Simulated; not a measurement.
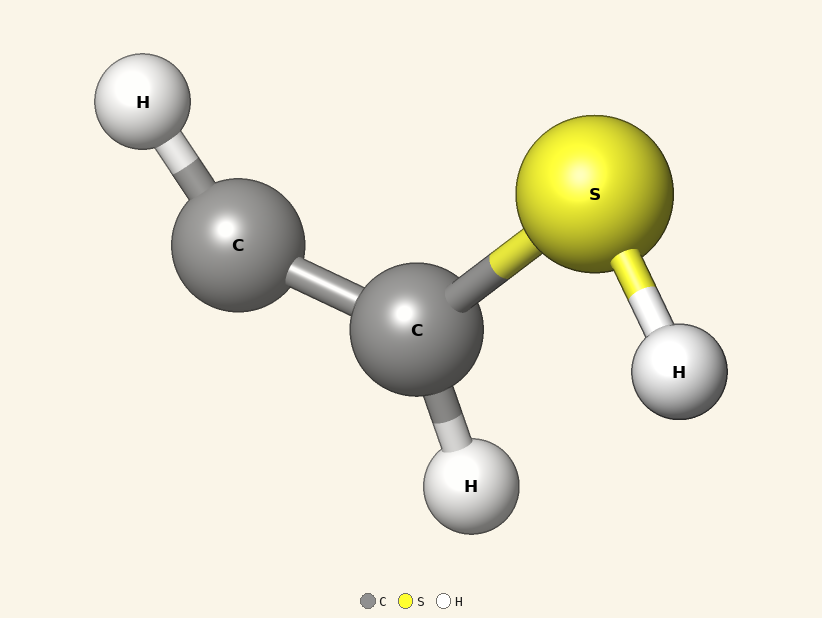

State: neutral, doublet. Computed geometry: PBE0-D4/def2-TZVP optimisation. No frequency run is at hand to confirm it as a minimum. Method: UKS ωB97M-V/def2-TZVPP.

Give the ⟨S²⟩ of the determinant at this level.

Answer. 0.764.

Cost: the wB97M-V/def2-TZVPP run behind this (6 atoms in its input) needed 8.5 s on 2 threads of Arm Neoverse V2. The host was shared, so the time is rough. The program was a development build.
